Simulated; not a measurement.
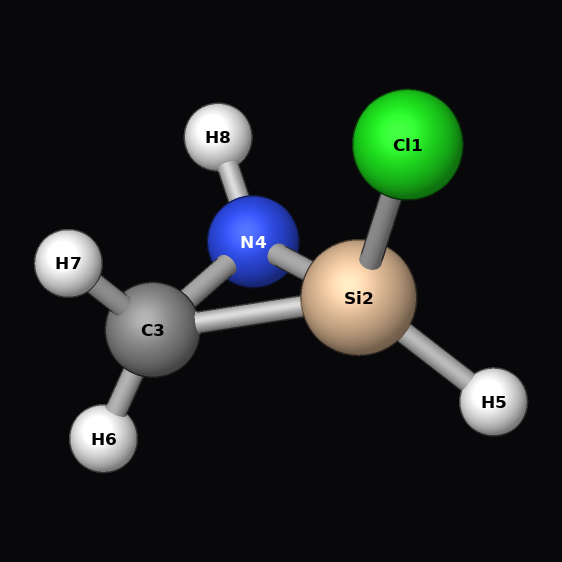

The questions are on Mulliken charges. Computed geometry: PBE-D4/def2-SVP optimisation. No frequency run is at hand to confirm it as a minimum. Level of theory: RKS PBE-D4/def2-SVP.

Give the Mulliken charges atom by atom.

```tsv
atom	value (e)
Cl1	−0.22
Si2	0.41
C3	−0.09
N4	−0.32
H5	−0.03
H6	0.07
H7	0.06
H8	0.13
```

Mulliken values depend strongly on the basis set and can even reverse the polarity of a bond.

The run behind this (8 atoms in its input) took 18 s of wall time on 2 threads of Intel Xeon Platinum 8259CL. The host was shared with other jobs. The program was a development build.
